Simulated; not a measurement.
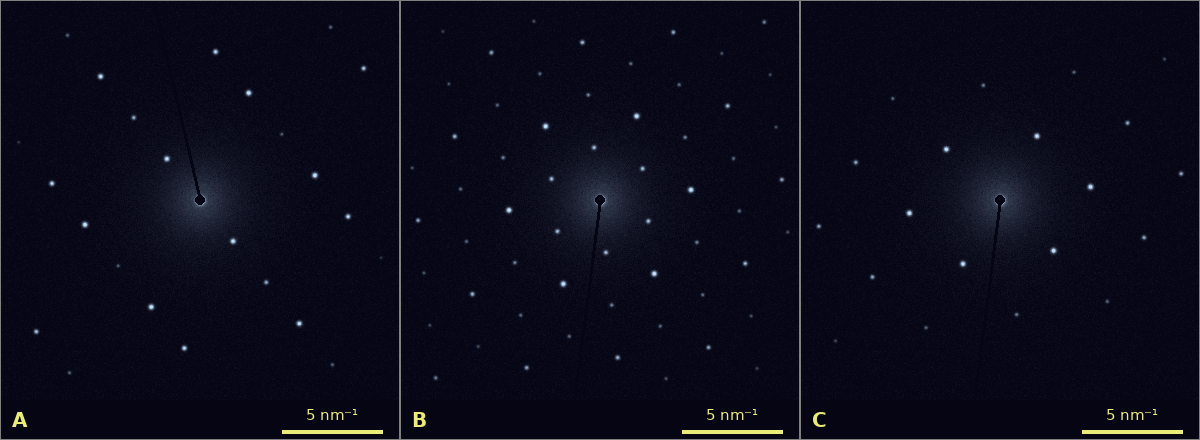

The patterns are kinematic simulations for 300 kV electrons (no multiple scattering; isotropic B = 0.5 Å²).

All three come from ThCrGe, space group P-6m2 (No. 187), a = 4.37 Å, c = 3.88 Å (hexagonal axes). Structure: the geometry relaxed at fixed volume with DFT PBEsol, scalar-relativistic, plane waves, PAW; the starting structure was generated, so it need not be a known form of this composition.

**Assign the zone axes [001], [102], [211] to A, B and C.**

A is [102]: rectangular net of 0 -1 0 at d = 3.78 Å and -2 1 1 at d = 1.90 Å, at 90.0°. B is [001]: hexagonal net of 1 -1 0 at d = 3.78 Å and 1 0 0 at d = 3.78 Å, at 60.0°. C is [211]: centred rectangular net of -1 1 1 at d = 2.71 Å and 0 -1 1 at d = 2.71 Å, at 76.7°.

The PBEsol fixed-volume relaxation behind this (3 atoms in its input) needed 23 s (wall time) on 4 threads (processor not recorded). The program was a development build.
